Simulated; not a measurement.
## Electronic structure of C3H12NPSi in real space

Input

```
crystal:
  periodic: [false, false, false]
  atoms:
    - {symbol: C, position_ang: [-1.686897, -0.104883, 0.249187]}
    - {symbol: C, position_ang: [-1.447931, 0.827741, -0.945978]}
    - {symbol: C, position_ang: [1.618297, 1.055167, -0.502990]}
    - {symbol: "N", position_ang: [0.211196, 1.825768, -3.119611]}
    - {symbol: P, position_ang: [0.737387, -1.307494, -2.733079]}
    - {symbol: Si, position_ang: [0.254084, 0.716305, -1.775092]}
    - {symbol: H, position_ang: [-1.583864, -1.164098, -0.038558]}
    - {symbol: H, position_ang: [-2.698004, 0.022501, 0.669861]}
    - {symbol: H, position_ang: [-0.969826, 0.082146, 1.065583]}
    - {symbol: H, position_ang: [-1.585008, 1.881102, -0.632325]}
    - {symbol: H, position_ang: [-2.205211, 0.651314, -1.730098]}
    - {symbol: H, position_ang: [2.614943, 1.033172, -0.973964]}
    - {symbol: H, position_ang: [1.617151, 0.312727, 0.312470]}
    - {symbol: H, position_ang: [1.485062, 2.052893, -0.050024]}
    - {symbol: H, position_ang: [-0.193107, 2.750403, -2.998535]}
    - {symbol: H, position_ang: [0.984844, 1.860290, -3.777263]}
    - {symbol: H, position_ang: [-0.611277, -1.600569, -3.104415]}
    - {symbol: H, position_ang: [0.671966, -2.047741, -1.511216]}
basis:
  gaussian:
    orbitals: def2-SVPD
total_charge: 0
magnetization:
  spin_polarized: false
  initial_magnetization: 0
hamiltonian:
  xc: pbe0
output: {forces: true, orbitals: {seedname: orbitals}}
```

Launched as:

```sh
dft run input.yaml --threads 2 --pin off --max-ram 5220MiB --events-out events.jsonl --progress --plain --runs-dir runs
```

Geometry: B3LYP/def2-SVP.

Method: isolated molecule in a Gaussian basis; Kohn-Sham density functional theory, functional PBE0.

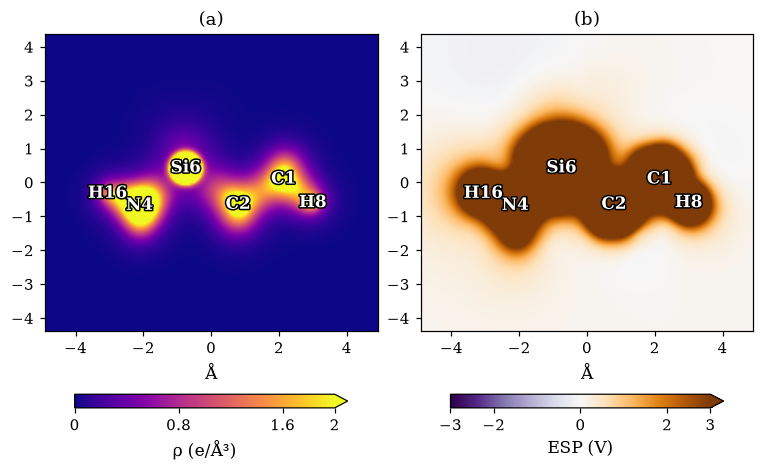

Figure 1. (a) total electron density; (b) electrostatic potential on the plane of atoms C1, C2 and Si6.

Q: Read the bonding off the picture.

A: The plane passes through C, N, Si and H nuclei. C–C (1.53 Å): ρ is about 1.6 e/Å³ halfway. Si–N (1.74 Å): the density is about 1 e/Å³ at the midpoint. C–Si (1.90 Å): ρ at the midpoint is about 0.95 e/Å³. N–H (1.02 Å): ρ at the midpoint is about 2.7 e/Å³. C–H (1.10 Å): ρ at the midpoint is about 1.9 e/Å³. The potential has no marked negative region in this plane.

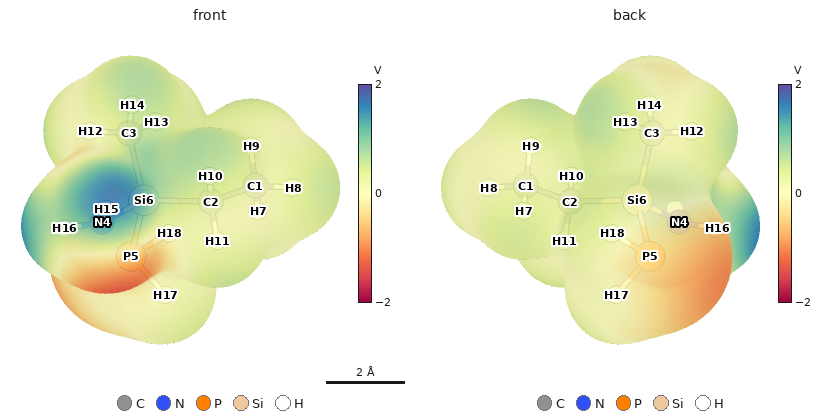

Figure 2. The molecular electrostatic potential painted on the density surface at 0.002 e/bohr³, seen from the front and from behind; the colour scale runs from red (negative) to blue (positive).

Q: Where is the surface potential most negative and most positive?

A: The most negative region (about −1.3 V, or −30 kcal/mol for a unit charge) lies over N4, the most positive (about +1.6 V, or +37 kcal/mol for a unit charge) over H15 and H16. N4 is a likely acceptor of a hydrogen bond.

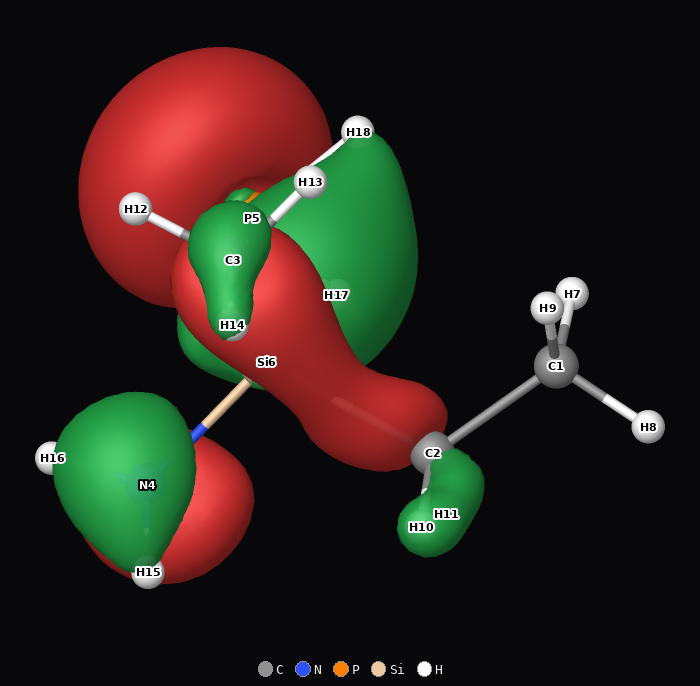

Figure 3. The HOMO at ±0.1 Å⁻³ᐟ² (green and red are the two phases), seen from one side.

Q: Describe this orbital and give its energy.

A: By Hirshfeld shares it lies mainly on P5 (about 55 %), N4 (about 15 %) and Si6 (about 15 %). Its energy is −6.90 eV.

The run behind this (18 atoms in its input) needed 13 s on 2 threads of Intel Xeon at 2.7 GHz. The host was shared, and the program was a development build.
